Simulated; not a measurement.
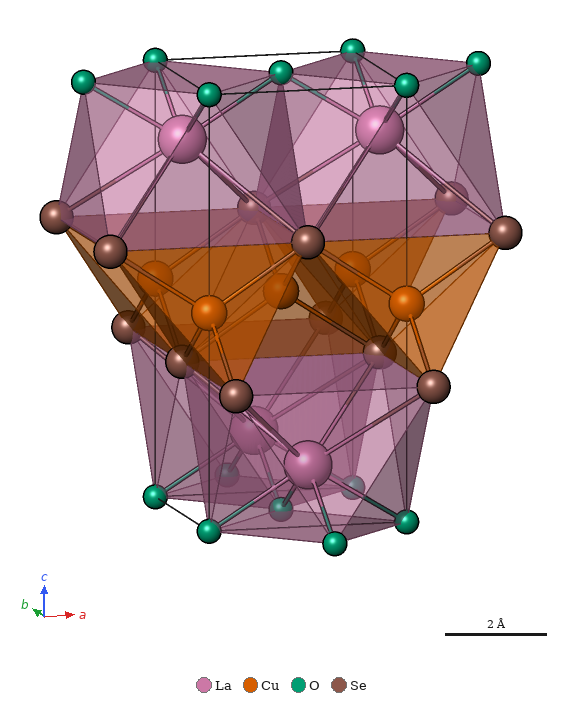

Figure 1. The input geometry (polyhedral view of the cell of the calculation, seen slightly off an axis; polyhedra are completed across the faces of the cell). An atom can appear more than once, as a periodic image.

## Run report: LaCuSeO, single-point calculation

System: LaCuSeO (P4/nmm, 8 atoms in the cell).
Method: DFT PBE, scalar-relativistic, plane waves, PAW, no spin polarisation.

The structure was built on a prototype by a generator; it need not be a known phase. Figures and captions count atoms from 1; the log counts them from 0 in places.

**Input**
```yaml
crystal:
  lattice:
    - [4.07876395, 0.0, 0.0]
    - [0.0, 4.07876395, 0.0]
    - [0.0, 0.0, 8.83479478]
  atoms:
    - { symbol: La, position: [0.5, 0.0, 0.1415] }
    - { symbol: La, position: [0.0, 0.5, 0.8585] }
    - { symbol: Cu, position: [0.0, 0.0, 0.5] }
    - { symbol: Cu, position: [0.5, 0.5, 0.5] }
    - { symbol: O, position: [0.0, 0.0, 0.0] }
    - { symbol: O, position: [0.5, 0.5, 0.0] }
    - { symbol: Se, position: [0.5, 0.0, 0.6512] }
    - { symbol: Se, position: [0.0, 0.5, 0.3488] }
basis:
  ecutwfc: 420
kpoints:
  mp_grid: { grid: [4, 4, 2] }
hamiltonian:
  xc: pbe
scf:
  occupations: { method: gaussian, width: 0.1 }
output:
  forces: true
  stress: true
  eigenvalues: true
```

Machine: 8 threads of Intel Xeon (Granite Rapids), 32 GiB of memory available, shared host.

Launch command:
```bash
dft run input.yaml --threads 8 --pin off --max-ram 14336MiB --backend cpu --events-out ev --progress --plain --runs-dir out
```

**Log**
```
Engine: dft, x86_64-unknown-linux-gnu
Pseudopotentials: kind: paw
Pseudopotential: La, paw, valence charge 11, recommended cutoff 420 eV (normal), La.paw
Pseudopotential: Cu, paw, valence charge 19, recommended cutoff 420 eV (normal), Cu.paw
Pseudopotential: O, paw, valence charge 6, recommended cutoff 420 eV (normal), O.paw
Pseudopotential: Se, paw, valence charge 16, recommended cutoff 420 eV (normal), Se.paw
Functional definition: PBE
  parameter kappa = 0.804
  parameter beta = 0.06672455060314922
  exchange = pbe_x(kappa = kappa, mu = beta*pi^2/3)
  correlation = pbe_c(beta = beta)
Crystal: 8 atoms, lattice volume = 146.978 Å³
Basis set: ecut = 420 eV, 2901 PW (Γ), exchange–correlation on 60×60×120 points (8 copies of the dense FFT grid, shifted against one another)
Bands: 63, of which v1, the nominal top of the filled ones, is band 52 counted from 1 (51 counted from 0)
Symmetry: 16 space group operations
Space group: P4/nmm (ITA 129), of the structure as read, at distance tolerance 5.3e-5 Å
k-points: 12 of 32
Non-local potential: La, projectors of the file, l = 0: 3, l = 1: 2, l = 2: 2, l = 3: 3
Non-local potential: Cu, projectors of the file, l = 0: 3, l = 1: 2, l = 2: 3, l = 3: 1
Non-local potential: O, projectors of the file, l = 0: 2, l = 1: 2, l = 2: 1
Non-local potential: Se, projectors of the file, l = 0: 2, l = 1: 2, l = 2: 3, l = 3: 1
PAW form: soft (Blöchl's): semilocal exchange-correlation on the pseudo side does not see the compensation charge
PAW one-centre angular grid: La, 590 points (default); XC on 64 Gauss nodes
PAW one-centre angular grid: Cu, 590 points (default); XC on 64 Gauss nodes
PAW one-centre angular grid: O, 110 points (default); XC on 64 Gauss nodes
PAW one-centre angular grid: Se, 590 points (default); XC on 64 Gauss nodes
Initial density: superposition of atomic densities (neutral atoms: chi_scale 0, normalization atom), corrected by the library's trained network
Initial wavefunctions: pseudopotential atomic-orbital guess
Functional: x = pbe(κ = 0.804, μ = 0.2195149727645171), c = pbe(β = 0.06672455060314922)
SCF iter   1: F=—  HF=-37834.416103 eV  |F-HF|=—  |Δ(HF+E_count)|=         —  Δρ=1.97e-3  dr2=2.52e-3  ethr=1.77e-3  ⟨swp⟩=6.0  Hψ=2627  notcnv=0
preconditioner: auto → Resta (q_TF=auto, 2.575 Å⁻¹)  ε∞=7.6  [insulator: Δε(μ)=1.222 eV  Ē_g=9.528 eV  σ=0.100 eV  W_gap=1.00  n_scr=38 (ndim 8)  ℏωp=24.5 eV  f_vac=0.003  D(μ)=0.00/eV (n_scr^D=0)  ε∞_Penn≈7.6]
SCF iter   2: F=—  HF=-37834.417989 eV  |F-HF|=—  |Δ(HF+E_count)|=   1.89e-3  Δρ=1.36e-3  dr2=1.38e-3  ethr=2.42e-6  ⟨swp⟩=2.5  Hψ=1603  notcnv=0
SCF iter   3: F=—  HF=-37834.418750 eV  |F-HF|=—  |Δ(HF+E_count)|=   7.60e-4  Δρ=1.24e-3  dr2=1.41e-3  ethr=1.33e-6  ⟨swp⟩=2.0  Hψ=1313  notcnv=0
automatic band count: iteration 3 solves 61 bands in place of 63: the levels show a gap, and the empty bands left out lie too high to hold charge; the band table lists the bands solved (type scf.n_extra_bands for more)
SCF iter   4: F=—  HF=-37834.418605 eV  |F-HF|=—  |Δ(HF+E_count)|=   1.45e-4  Δρ=1.54e-4  dr2=1.92e-5  ethr=1.33e-6  ⟨swp⟩=2.0  Hψ=949  notcnv=0
SCF iter   5: F=—  HF=-37834.418506 eV  |F-HF|=—  |Δ(HF+E_count)|=   9.91e-5  Δρ=6.91e-5  dr2=5.49e-6  ethr=1.85e-8  ⟨swp⟩=2.0  Hψ=1268  notcnv=0
SCF iter   6: F=—  HF=-37834.418509 eV  |F-HF|=—  |Δ(HF+E_count)|=   3.13e-6  Δρ=2.52e-5  dr2=9.20e-7  ethr=5.28e-9  ⟨swp⟩=2.0  Hψ=1237  notcnv=0
SCF iter   7: F=—  HF=-37834.418509 eV  |F-HF|=—  |Δ(HF+E_count)|=   3.67e-7  Δρ=1.12e-5  dr2=1.65e-7  ethr=8.85e-10  ⟨swp⟩=2.2  Hψ=1167  notcnv=0
SCF iter   8: F=-37834.418509 eV  HF=-37834.418509 eV  |F-HF|=4.27e-8  |Δ(HF+E_count)|=   7.37e-8  Δρ=7.08e-6  dr2=6.32e-8  ethr=9.62e-11  ⟨swp⟩=8.8  Hψ=3212  notcnv=0
SCF 1 converged in 8 iterations: F = -37834.418509 eV  dr2 = 6.32e-8
  greatest PAW one-centre occupation: 1.000 electrons in one spin orbital (limit 2), on the Cu atom at site 3 (counted from 0), in its partial waves of l = 0
SCF converged after 8 iterations
Free energy (F): -37834.418509 eV
Harris-Foulkes:  -37834.418509 eV  (|F-HF|=4.27e-8)
Internal energy: -37834.418509 eV  (E = F + TS)
E sigma→0 (E₀):  -37834.418509 eV
Fermi energy:    12.724748 eV
--- Per-component energies (eV) ---
  E_band       = -1566.874577
  E_kinetic    = 1576.543033
  E_local      = -20314.559027  (includes V_loc(G=0)·N_el)
  E_nonlocal   = -103.779660
  E_hartree    = 9441.885690
  E_xc         = -815.442623
  E_vxc        = -913.298379  (∫ρ·V_xc dr)
  E_paw        = -18315.034811  (= ΣΔE_a)
  E_vpaw       = -695.550649  (= ΣTr[D̂ρ^β])
  E_aug_tail   = 0.004300  (compensation charges beyond the density's cutoff)
  E_ewald      = -9304.035411
  E_smearing   = -0.000000  (= −TS)
  E_closure    = -0.000000  (closes the sum)
  Σ components = -37834.418509   (vs F -37834.418509, Δ=0.00e0)
--- Forces (eV/Å), atoms counted from 1 ---
  atom   1  La     0.00000000     0.00000000    -0.01228671
  atom   2  La     0.00000000     0.00000000     0.01228671
  atom   3  Cu     0.00000000     0.00000000     0.00000000
  atom   4  Cu     0.00000000     0.00000000    -0.00000000
  atom   5  O      0.00000000     0.00000000    -0.00000000
  atom   6  O      0.00000000     0.00000000    -0.00000000
  atom   7  Se     0.00000000     0.00000000     1.40325787
  atom   8  Se     0.00000000     0.00000000    -1.40325787
  max |Σ_I F_I| component: 6.46e-27 eV/Å
--- Stress (GPa, compression-positive) ---
        1.737506       0.000000       0.000000
        0.000000       1.737506       0.000000
        0.000000       0.000000       1.256173
  P = ⅓ Tr σ = 1.5771 GPa (15.771 kbar)
--- Band table (eV; the first three rows and the last of 12) ---
  k-point 0: bands = ["-100.0609", "-100.0594", "-57.4695", "-57.4672", "-57.4642", "-57.4642", "-57.4519", "-57.4519", "-35.7393", "-35.7391", "-35.7357", "-35.7355", "-35.7286", "-35.7286", "-35.7284", "-35.7284", "-35.7198", "-35.7198", "-20.2771", "-20.0913", "-7.2447", "-5.8945", "-4.0910", "-4.0910", "-3.8373", "-3.6695", "-3.6695", "-2.7696", "-1.6443", "-1.1052", "6.6986", "6.8422", "7.4986", "7.5879", "7.5879", "7.7844", "7.7844", "8.0958", "8.3204", "8.3204", "8.8938", "9.1164", "9.1164", "9.6891", "9.9207", "10.0403", "10.2922", "10.2922", "10.4364", "11.7843", "12.1039", "12.1039", "13.3400", "13.5801", "13.7380", "13.9476", "14.4752", "14.6456", "14.6456", "14.6985", "14.6985"]
  k-point 1: bands = ["-100.0609", "-100.0594", "-57.4695", "-57.4673", "-57.4642", "-57.4642", "-57.4519", "-57.4519", "-35.7393", "-35.7391", "-35.7357", "-35.7355", "-35.7286", "-35.7286", "-35.7284", "-35.7284", "-35.7198", "-35.7198", "-20.2771", "-20.0914", "-7.2432", "-5.8945", "-4.0910", "-4.0910", "-3.8916", "-3.6696", "-3.6696", "-2.5842", "-1.8653", "-1.0149", "6.2322", "7.4886", "7.5126", "7.5126", "7.5359", "7.9521", "8.0509", "8.0509", "8.0894", "8.0894", "8.8938", "9.1586", "9.1586", "9.7242", "10.0072", "10.0400", "10.3205", "10.3205", "10.4364", "11.3336", "12.0293", "12.0293", "13.4801", "13.7249", "13.8357", "14.1045", "14.4743", "14.7036", "14.7036", "14.7306", "14.7306"]
  k-point 2: bands = ["-100.0607", "-100.0596", "-57.4691", "-57.4676", "-57.4624", "-57.4624", "-57.4537", "-57.4537", "-35.7392", "-35.7391", "-35.7357", "-35.7356", "-35.7286", "-35.7286", "-35.7285", "-35.7284", "-35.7198", "-35.7197", "-20.2289", "-20.0966", "-7.3024", "-6.5841", "-4.0077", "-3.9487", "-3.8299", "-3.7073", "-3.4427", "-2.3638", "-1.6611", "-1.0971", "6.6584", "6.8912", "7.6434", "7.6915", "7.7439", "7.7721", "7.7962", "7.9057", "8.1490", "8.3296", "8.7368", "9.0845", "9.1779", "9.6341", "9.8584", "9.8644", "9.8873", "9.9547", "10.8322", "11.2795", "11.5119", "11.8817", "13.8186", "13.9187", "14.3518", "14.4972", "14.5512", "14.5907", "14.5981", "14.6536", "14.6774"]
  k-point 11: bands = ["-100.0601", "-100.0601", "-57.4684", "-57.4684", "-57.4654", "-57.4654", "-57.4509", "-57.4509", "-35.7389", "-35.7389", "-35.7357", "-35.7357", "-35.7288", "-35.7288", "-35.7284", "-35.7284", "-35.7197", "-35.7197", "-20.0976", "-20.0976", "-7.5502", "-7.5502", "-4.0714", "-4.0714", "-4.0326", "-4.0326", "-2.0631", "-2.0631", "-1.1430", "-1.1430", "6.0158", "6.0158", "7.2857", "7.2857", "7.8926", "7.8926", "8.8731", "8.8731", "8.9011", "8.9011", "9.1094", "9.1094", "9.2921", "9.2921", "9.3491", "9.3491", "9.8711", "9.8711", "9.9712", "9.9712", "10.5772", "10.5772", "14.3317", "14.3317", "14.4768", "14.4768", "14.6644", "14.6644", "14.7578", "14.7578", "14.7974"]
```

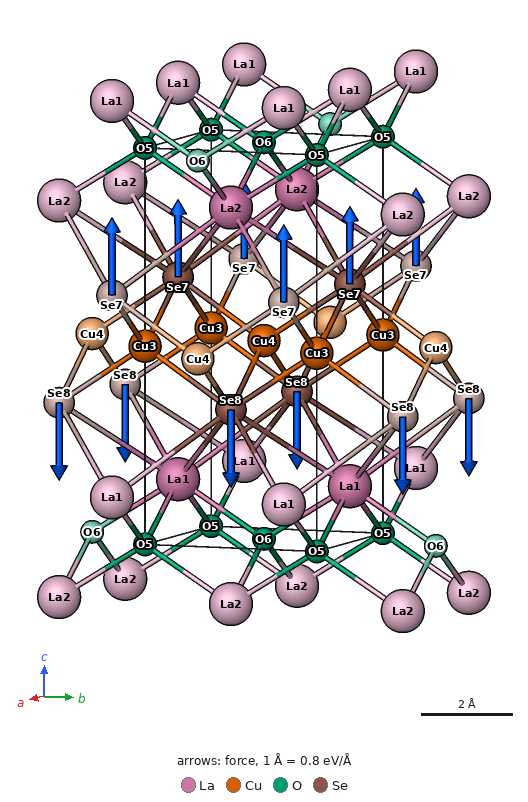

Figure 2. Forces on the atoms as blue arrows (ball-and-stick view of the cell of the calculation, seen slightly off an axis; neighbours outside the cell are drawn fainter; atoms are numbered from 1 in the order of the input); the smallest are left out. The largest act on Se7, Se8 (1.40 eV/Å). The geometry is not a stationary point of this energy.

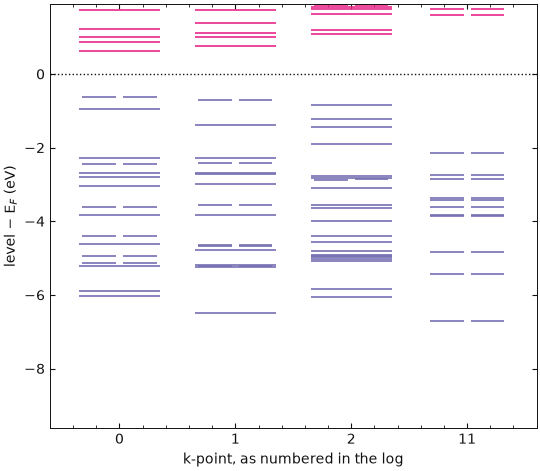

Figure 3. Kohn–Sham levels near the Fermi level (dotted) at the few k-points that the log prints; levels within 0.02 eV of each other stand side by side. Among these points the highest filled and lowest empty levels are 1.24 eV apart, which is the gap on the mesh.

**Results in brief**

```tsv
quantity	value
outcome	converged
space group (tolerance 0.01 Å)	P4/nmm (129)
electrons treated	104
free energy	−37834.4185 eV
Fermi energy	12.725 eV
gap on the k-point mesh	1.24 eV
pressure	1.58 GPa
largest force (length of the vector)	1.403 eV/Å
wall time	0.88 s (CPU time 5.1 s)
peak memory	0.84 GiB
```
